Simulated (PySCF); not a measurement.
**Atomic calculation for Ca⁻**

Ca⁻, configuration 1s2 2s2 2p6 3s2 3p6 4s2 4p1, multiplicity 2. Computed at this level: unrestricted LC-wPBE, x2c-TZVPPall plus 1 even-tempered diffuse shell per l, spin-free X2C-1e, Gaussian nucleus (PySCF).

### Input file
```python
from pyscf import gto, scf, dft, mp, cc
import basis_set_exchange as bse
mol = gto.M(atom="Ca 0 0 0", charge=-1, spin=1, symmetry="D2h",
            basis=gto.basis.parse(bse.get_basis("x2c-TZVPPall", elements=["Ca"], fmt="nwchem", header=False, augment_diffuse=1)),
            nucmod="G")
mf = dft.UKS(mol, xc="LC_WPBE").sfx2c1e()
mf.irrep_nelec = {'Ag': (4, 4), 'B1u': (2, 2), 'B2u': (3, 2), 'B3u': (2, 2)}
mf.kernel()
```

The script is an equivalent of what the driver set up; the driver started from orbitals of its own, so the log can be shorter than this script's would be, and it computed the properties (radii, ⟨L²⟩, response) afterwards. It held the occupations shell by shell, which the script's counts by irreducible representation don't always enforce.

Hardware: 2 threads of Arm Neoverse V1, 23 GiB of memory available, shared host.

The run was one of a batch that the task file lists, launched with:
```bash
OMP_NUM_THREADS=2 python <driver script> TASK.json OUT
```

### The program's output (extracts)
```
damping factor = 0
level_shift factor = 0
DIIS = <class 'pyscf.scf.diis.CDIIS'>
diis_start_cycle = 1
diis_space = 10
diis_damp = 0
SCF conv_tol = 1e-09
SCF conv_tol_grad = None
number electrons alpha = 11  beta = 10
XC functionals = LC_WPBE
    O. A. Vydrov and G. E. Scuseria.,  J. Chem. Phys. 125, 234109 (2006)
cycle= 1 E= -680.286287416545  delta_E= -0.00542  |g|= 0.0125  |ddm|= 0.186
cycle= 2 E= -680.287097058606  delta_E= -0.00081  |g|= 0.00749  |ddm|= 0.0992
cycle= 3 E= -680.287572835751  delta_E= -0.000476  |g|= 0.00585  |ddm|= 0.0744
cycle= 4 E= -680.288149320442  delta_E= -0.000576  |g|= 0.00349  |ddm|= 0.125
cycle= 5 E= -680.288401703254  delta_E= -0.000252  |g|= 0.000957  |ddm|= 0.122
cycle= 6 E= -680.288410637665  delta_E= -8.93e-06  |g|= 0.000213  |ddm|= 0.0166
cycle= 7 E= -680.288410984218  delta_E= -3.47e-07  |g|= 8.56e-05  |ddm|= 0.00534
cycle= 8 E= -680.28841109323  delta_E= -1.09e-07  |g|= 3.3e-05  |ddm|= 0.00315
cycle= 9 E= -680.288411103779  delta_E= -1.05e-08  |g|= 8.02e-06  |ddm|= 0.000417
cycle= 10 E= -680.288411104349  delta_E= -5.69e-10  |g|= 4.23e-06  |ddm|= 0.00015
converged SCF energy = -680.288411104349  <S^2> = 0.79966837  2S+1 = 2.0490665
```

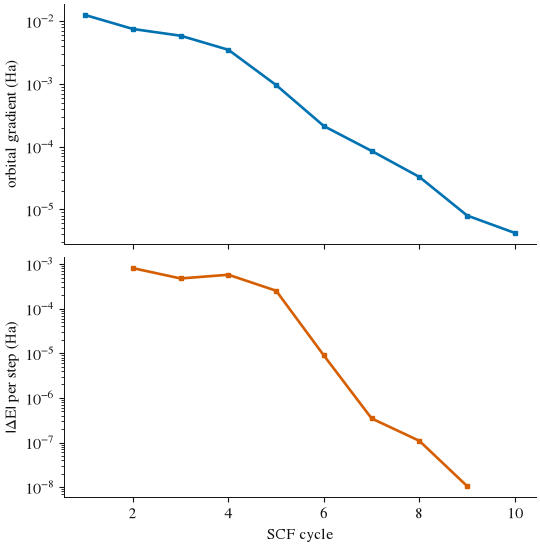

**Figure 1.** Convergence: orbital gradient and change of the energy from step to step (the smallest changes aren't drawn) against the SCF cycle. The residual falls at every step. It goes from 0.013 to 4.2×10⁻⁶ in 10 steps.

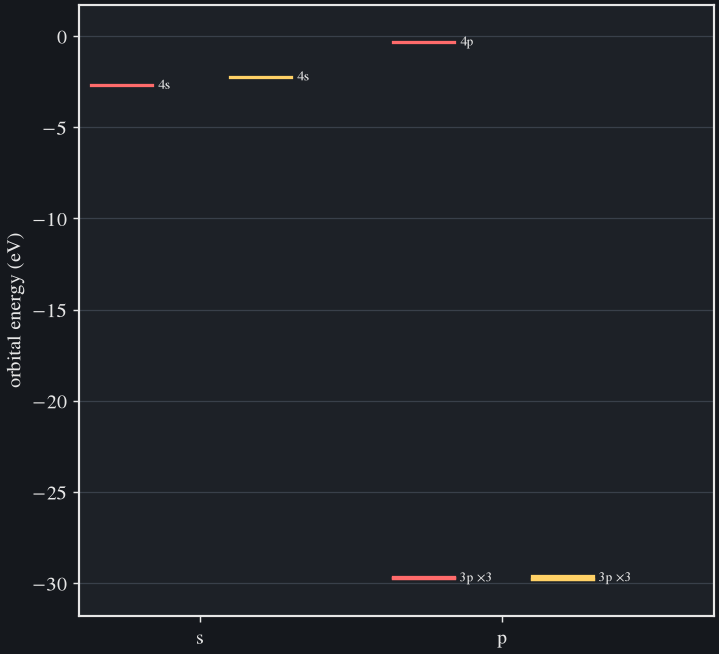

**Figure 2.** Orbital energies of the mean field, from the top down to −29.7 eV, by angular momentum, α spin at the left of each column and β at the right; ×n counts the orbitals under one label. The highest filled orbital is 4p α at −0.326 eV, the lowest empty one p α at 2.52 eV.

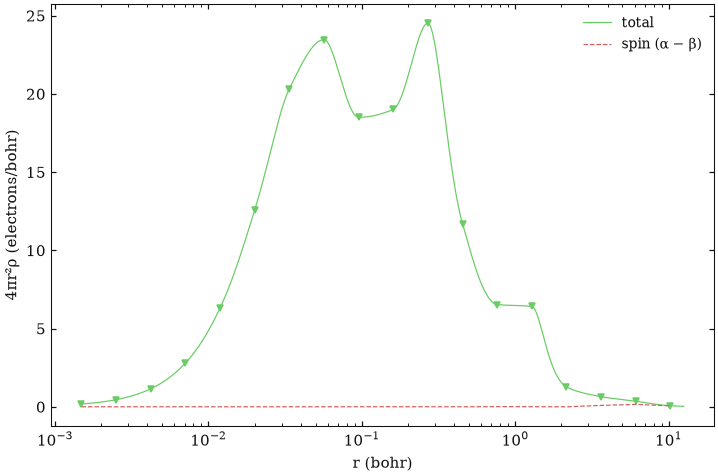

**Figure 3.** Spherically averaged radial density 4πr²ρ of the mean field and its spin part; markers are the stored points, which are sparse, and the line is a monotone interpolation between them. The largest stored value is 24.5 electrons/bohr at r = 0.27 bohr. Root-mean-square radii of the shells: 2p 0.365, 2s 0.396, 3s 1.24, 3p 1.38, 4s 4.88, 4p 7.73 bohr.

### Summary

| quantity | value |
| --- | --- |
| outcome | converged |
| total energy | −680.288411 hartree |
| ⟨S²⟩ | 0.800 |
| ⟨L²⟩ | 2.15 |
| SCF iterations | 10 |

Timing: the PySCF run behind this took 0.41 s (wall time) on 2 threads of Arm Neoverse V1. The machine was shared, so the time is rough. Work shared with other runs, such as the integrals, isn't counted.
